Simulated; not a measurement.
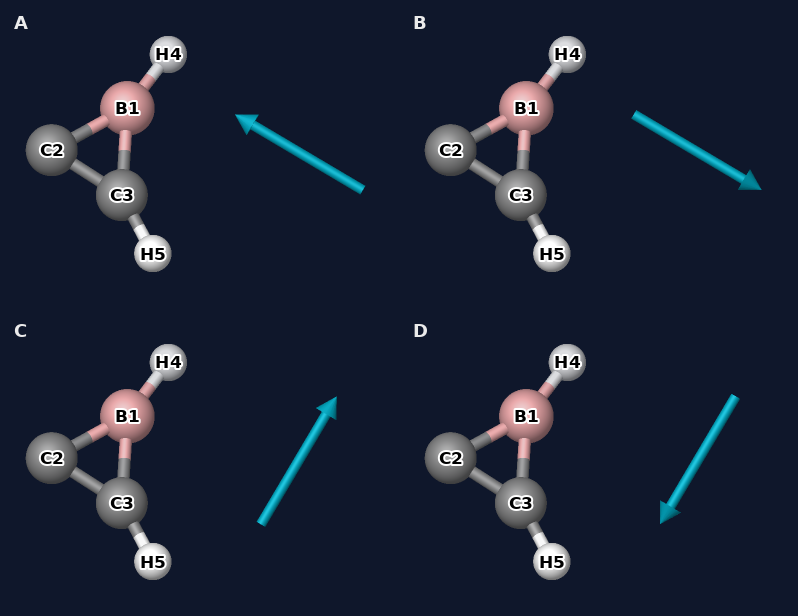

The same molecule four times, each with an arrow. State: neutral, doublet. The geometry was computed by an optimisation with PBE-D4/def2-SVP. No frequency run is at hand to confirm it as a minimum. Properties computed with UKS PBE-D4/def2-SVP.

### Which arrow points along the dipole moment, from the negative to the positive end?

B. The dipole moment is 1.61 D; it points from the side of C2 to the side of H5 (the outermost atoms at the two ends).

Timing: the run behind this (5 atoms in its input) needed 5.5 s (wall time) on 2 threads of Arm Neoverse V2. The host was shared, and the program was a development build.
